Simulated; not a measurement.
## Electronic structure of CH6FGeN in real space

```csv
atom,x (Å),y (Å),z (Å)
C,-0.8683,0.8075,-0.1478
F,-1.3885,-1.7664,1.1898
Ge,-0.7467,-0.1625,1.5173
N,0.9831,-0.2644,2.0517
H,-1.9019,0.7952,-0.5207
H,-0.2207,0.3382,-0.9026
H,-0.5495,1.8499,-0.0056
H,-1.5865,0.3709,2.6859
H,1.1514,-0.7299,2.9387
H,1.6418,-0.6121,1.3607
```

Geometry: PBE0-D3(BJ)/def2-SVP.

Level of theory: isolated molecule in a Gaussian basis; Kohn-Sham density functional theory, functional PBE0.

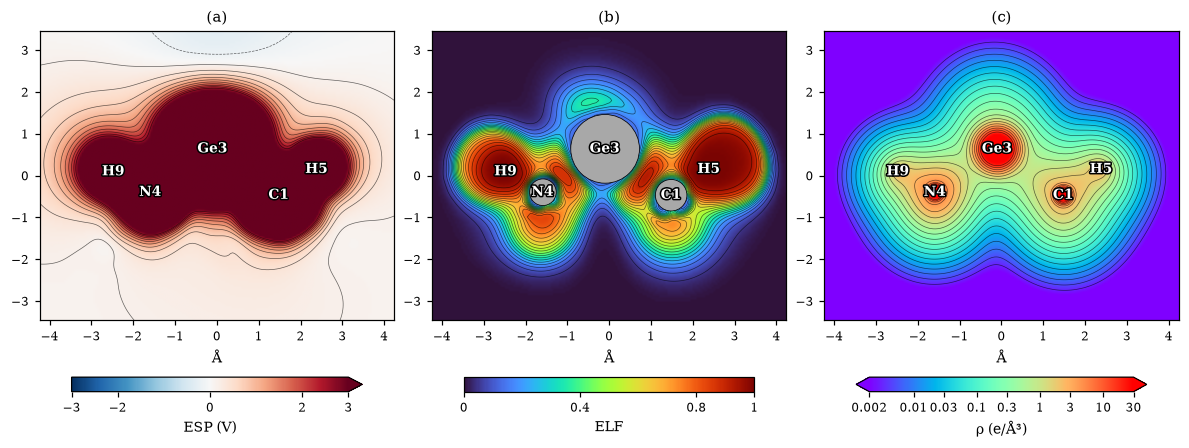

Figure 1. (a) molecular electrostatic potential; (b) electron localisation function; (c) total electron density on the plane of atoms Ge3, N4 and H9. Grey discs cover the atomic cores in the ELF map.

### Describe what can be read from this map.

Atoms in the plane: C, Ge, N and H.
Ge–N (1.81 Å): the density is about 1 e/Å³ at the midpoint; the ELF peaks at about 0.85 in the valence shell of N, 0.7 Å from its nucleus, and is about 0.45 at the midpoint.
C–Ge (1.93 Å): ρ is about 0.92 e/Å³ halfway; the ELF peaks at about 0.90 between the atoms; localised, covalent bonding.
N–H (1.02 Å): ρ at the midpoint is about 2.8 e/Å³; the ELF climbs to about 1 towards the hydrogen, as it does in any bond to H; a covalent bond by its length.
C–H (1.10 Å): ρ is about 1.9 e/Å³ halfway; the ELF climbs to about 1 towards the hydrogen; a covalent bond by its length.
In this plane, outside the dense part of the molecule, the potential is most negative (−0.3 V) near H8, which lies off the plane.

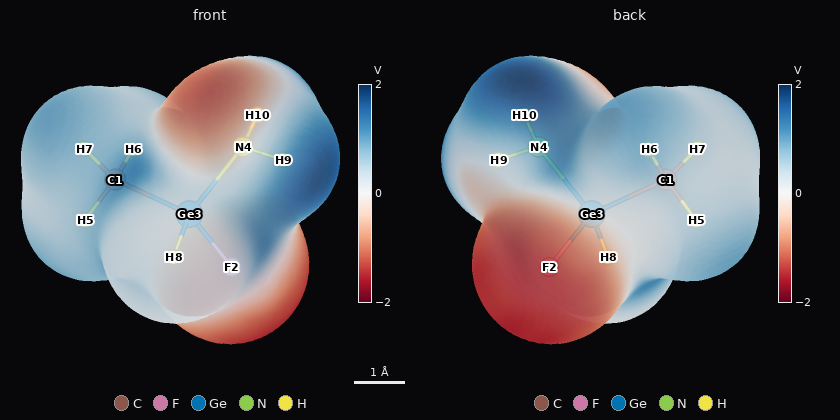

Figure 2. The electrostatic potential painted on the density surface at 0.002 e/bohr³, seen from the front and from behind; the colour scale runs from red (negative) to blue (positive).

### Describe the electrostatic potential map.

The most negative region (about −1.5 V) lies over F2, the most positive (about +1.8 V) over H9 and H10.

### How polar is the molecule by this calculation?

Its dipole moment is 1.84 D.

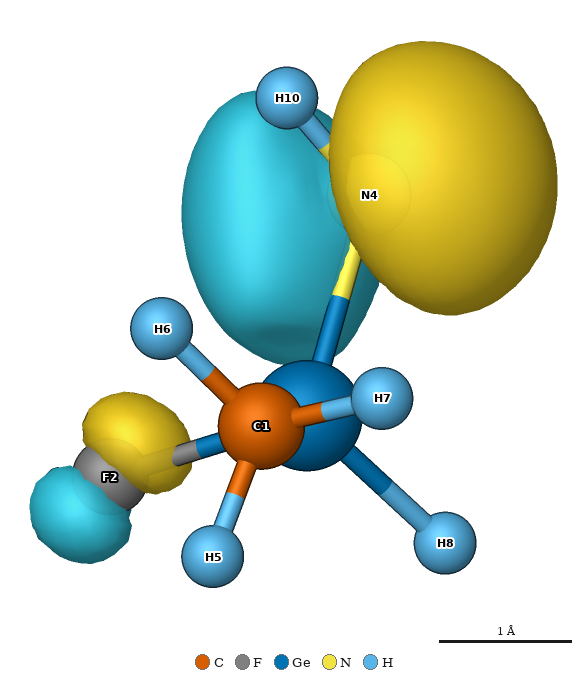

Figure 3. The HOMO at ±0.15 Å⁻³ᐟ² (yellow and cyan are the two phases), seen at an oblique angle.

### Where does this orbital lie, and at what energy?

It lies mainly on N4 (about 70 %) and Ge3 (about 10 %); largely a lone pair of N4. Its energy is −7.90 eV.

Time and hardware: the run behind this (10 atoms in its input) took 6.9 s on 2 threads of Arm Neoverse V2. Launch command: `dft run input.yaml --threads 2 --pin off --max-ram 4350MiB --events-out events.jsonl --progress --plain --runs-dir runs`. The host was shared, so the time is rough. The program was a development build.
